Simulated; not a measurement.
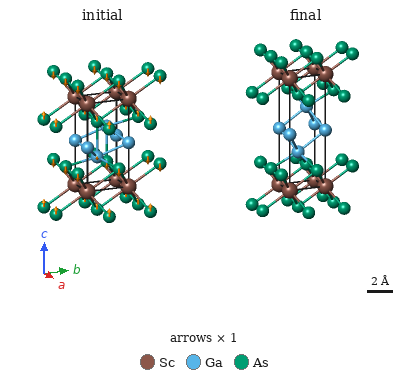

The structure of a crystal of ScGa$_{3}$As$_{2}$ (a generated structure, set up in P-3m1) (coarse preliminary run) before (left) and after (right) a relaxation, at one scale. The orange arrows give the displacements (the part carried along by the change of the cell is left out), at their true length.

A ball-and-stick model of the cell of the calculation, seen slightly off an axis.

All numbers below come from DFT PBE, scalar-relativistic, plane waves, PAW. Settings: plane-wave cutoff 420 eV; k-point mesh 6 × 6 × 4; occupations gaussian; smearing width 0.1 eV; no spin polarisation; cell and atoms relaxed; force threshold 0.04 eV/Å; at most 70 steps.

What changed between the two?

The energy falls by 2.147 eV per cell of the calculation in 11 accepted moves (14 points after the start). The largest force component goes from 1.2 to 0.016 eV/Å. The pressure goes from −2.23 to 0.02 GPa. The line search rejected the trial step at point 8 of the run, counted from 0. At 2 points the geometry stayed and the basis and grid were re-selected for the new cell (energy shift of 61.2 meV per cell of the calculation at most each time). The largest moves relative to the cell, 0.71 Å, are those of As atoms. Largest moves by element: As 0.71 Å, Ga 0.32 Å. Sc stays in place. The volume changes by −4.7 %, with a = b 4.584 → 3.958 Å (−13.7 %), c 7.271 → 9.292 Å (+27.8 %). Some distances before and after: As–Ga 2.921 → 4.766 Å, As–Sc 3.208 → 2.793 Å, As–Ga 2.744 → 2.637 Å. Near contacts open, among them: As–Ga (2.92 → 4.77 Å). Bond angles that change, for instance: Ga–Ga–Ga 106.2° → 87.5°, Ga–Ga–Ga 73.8° → 92.5°, Ga–Ga–As 69.9° → 87.4°. The space group stays P-3m1 (No. 164).

Cost: the PBE cell relaxation behind this (6 atoms in its input) took 5.7 min of wall time on one thread of Arm Neoverse N1, with a peak memory of 0.49 GiB. Command: `dft run input.yaml --threads 1 --pin off --max-ram 2560MiB --backend cpu --events-out ev --progress --plain --runs-dir out`. The host was shared, so the time is rough. The program was a development build.
